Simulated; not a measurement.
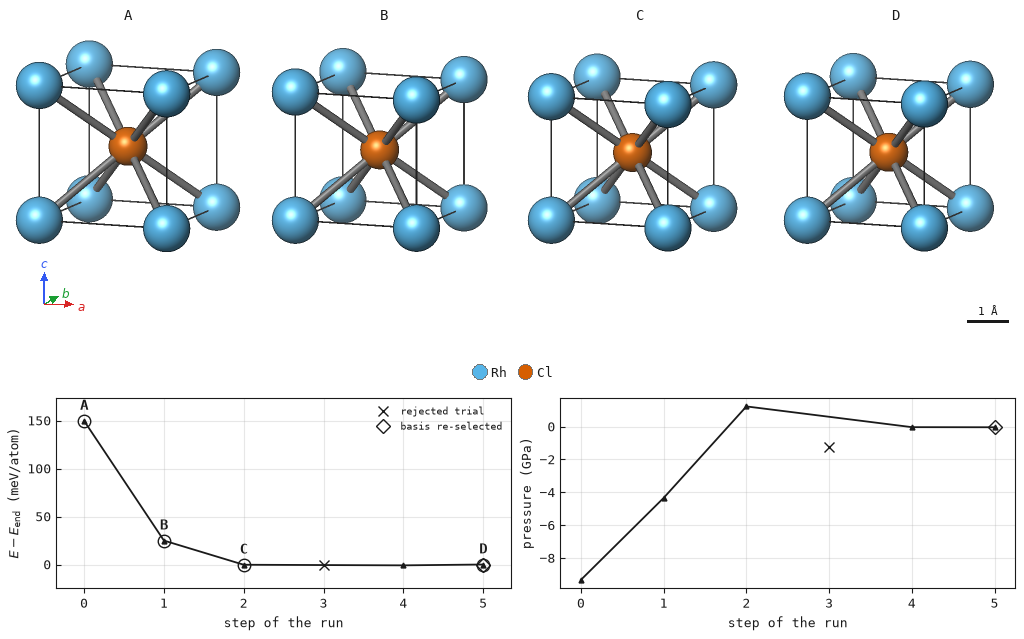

Frames of a relaxation of a crystal of RhCl (built on the caesium chloride_221 type) (coarse preliminary run), marked on the history of the run. Style: ball-and-stick. Shown: the cell of the calculation, slightly off an axis.

Case: caesium chloride type (Pm-3m, No. 221).

The calculation used DFT PBE, scalar-relativistic, plane waves, PAW.

Input file:
```yaml
crystal:
  lattice:
    - [3.4133763685, 0.0, 0.0]
    - [0.0, 3.4133763685, 0.0]
    - [0.0, 0.0, 3.4133763685]
  atoms:
    - { symbol: Rh, position: [0.0, 0.0, 0.0], spin: 1.9 }
    - { symbol: Cl, position: [0.5, 0.5, 0.5], spin: 0.28 }
basis:
  ecutwfc: 420
kpoints:
  mp_grid: { grid: [6, 6, 6] }
hamiltonian:
  xc: pbe
scf:
  occupations: { method: gaussian, width: 0.1 }
  lower_state_search: "off"
output:
  forces: true
  stress: true
  eigenvalues: true
  populations: true
magnetization:
  spin_polarized: true
relax:
  adjacent_minimum: "off"
  f_tol: 0.04
  max_steps: 70
  cell: { stress_tol: 0.4 }
```

Command:
```bash
dft run input.yaml --threads 1 --pin off --max-ram 2560MiB --backend cpu --events-out ev --progress --plain --runs-dir out
```

> What happens along the run?

The atoms keep their places relative to the cell (all moves are under 0.005 Å). Cell: a = b = c 3.413 → 3.138 Å (−8.1 %). Volume −22.3 %. Among the contacts that change: Rh1–Cl2 2.956 → 2.718 Å. The space group stays Pm-3m (No. 221). The energy falls by 150 meV per atom in 3 accepted moves (5 points after the start). All forces vanish by symmetry, so only the cell relaxes. Pressure: −9.32 GPa at the start and −0.04 GPa at the end. The line search rejected the trial step at point 3 of the run, counted from 0. The SCF was repeated once at an unchanged geometry on a basis and grid sized afresh for the cell, which shifted the energy by 0.9 meV per atom at most. The program noted that the starting moments weren't kept. Energy changes below include the shifts from bases selected anew. From step 0 to 1: volume −13.9 %, energy −125 meV per atom. From step 1 to 2: volume −10.8 %, energy −25.2 meV per atom. From step 2 to 5: volume +1.2 %, energy +0.3 meV per atom.

| step | E − E(0), meV/atom | pressure, GPa | volume, Å³/atom | note |
| --- | --- | --- | --- | --- |
| 0 | 0.00 | -9.32 | 19.885 |  |
| 1 | -124.78 | -4.34 | 17.116 |  |
| 2 | -149.99 | 1.23 | 15.273 |  |
| 3 | -149.79 | -1.27 | 15.645 | rejected |
| 4 | -150.62 | -0.03 | 15.454 |  |
| 5 | -149.73 | -0.04 | 15.454 | same geometry, new basis |

Time and hardware: the PBE cell relaxation behind this (2 atoms in its input) took 25 s of wall time on one thread of Arm Neoverse N1, with a peak memory of 0.29 GiB. The host was shared with other jobs. The program was a development build.
